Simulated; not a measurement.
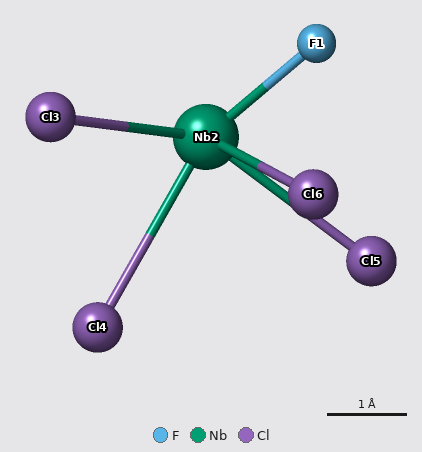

Starting structure of NbCl$_{4}$F (coarse preliminary run). Style: ball-and-stick. Shown at a tilt.

The start comes from a force field.

The calculation used RKS PBE-D4/def2-SVP.

Input file:
```yaml
crystal:
  periodic: [false, false, false]
  atoms:
    - {symbol: F, position_ang: [-0.880500, 1.206400, -1.479200]}
    - {symbol: Nb, position_ang: [-0.252400, -0.524500, -0.817200]}
    - {symbol: Cl, position_ang: [-2.005700, -1.197200, 1.152400]}
    - {symbol: Cl, position_ang: [1.031700, -1.958100, 1.255900]}
    - {symbol: Cl, position_ang: [2.099000, 0.746600, -1.010200]}
    - {symbol: Cl, position_ang: [0.050100, 1.662800, 0.852200]}
basis:
  gaussian: {orbitals: def2-SVP}
hamiltonian: {xc: pbe, dispersion: d4}
relax: {f_tol: 0.03, max_steps: 200}
```

Launched with:
```bash
dft run in.yaml --threads 4 --pin off --events-out ev --progress --plain --max-ram 11315MiB
```

Question: Predict the outcome.

Answer: F1 moves most after the best rigid fit: 1.11 Å. By element the largest moves are F 1.11 Å, Nb 0.94 Å, Cl 0.63 Å. Some distances before and after: Nb2–Cl4 2.829 → 2.284 Å, Nb2–Cl6 2.768 → 2.285 Å, Nb2–Cl3 2.721 → 2.336 Å, Nb2–Cl5 2.680 → 2.336 Å. Bond angles that change, for instance: F1–Nb2–Cl6 62.6° → 122.7°, Cl3–Nb2–Cl5 137.3° → 174.7°, Cl4–Nb2–Cl6 84.8° → 115.0°. After 9 geometry steps the energy has fallen by 6.980 eV. The largest force component goes from 5.5 to 0.013 eV/Å. The run took 26 s on 4 threads of Arm Neoverse V1, on a shared host.

Final geometry:

```xyz
6

F    -0.8635    0.1239   -1.7140
Nb   -0.0221   -0.0066   -0.0641
Cl   -2.0698   -0.7256    0.8011
Cl    1.0132   -1.9212    0.6296
Cl    1.9247    0.7375   -1.1197
Cl    0.0598    1.7280    1.4209
```

The end point in the same view:

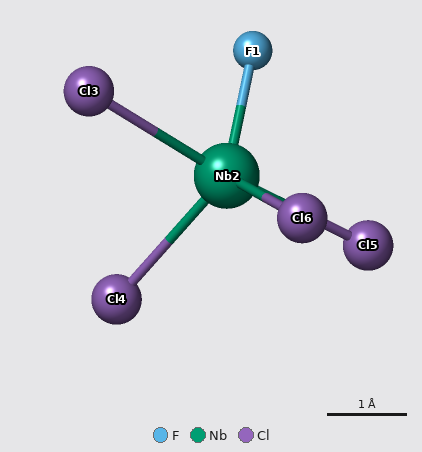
